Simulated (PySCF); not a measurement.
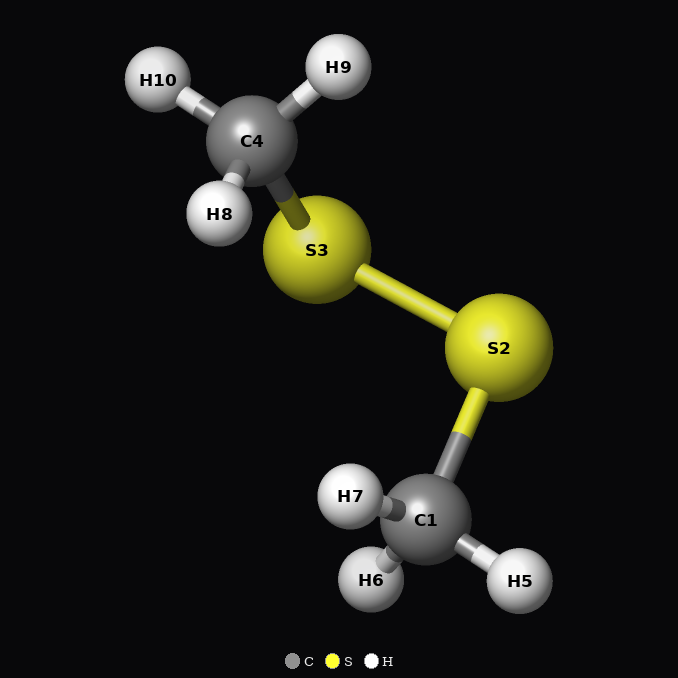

Computed geometry: GFN2-xTB optimisation. No frequency run is at hand to confirm it as a minimum. Electric field gradients from the ground-state density, B3LYP/pcJ-1 (PySCF 2.14.0), non-relativistic apart from any core potentials.

Give the largest field-gradient component, the quadrupole coupling constant and the asymmetry for 33S at S2 (Q = −67.81 mb), 2H at H5 (Q = 2.86 mb), 2H at H6 (Q = 2.86 mb).

| atom | V_zz (a.u.) | e²qQ/h (MHz) | η |
| --- | --- | --- | --- |
| S2 | −3.226 | 51.4 | 0.62 |
| H5 | 0.307 | 0.206 | 0.05 |
| H6 | 0.303 | 0.204 | 0.04 |

Run time: the B3LYP/pcJ-1 indirect spin-spin coupling run behind this (10 atoms in its input) took 14 s of wall time on one thread (processor not recorded).
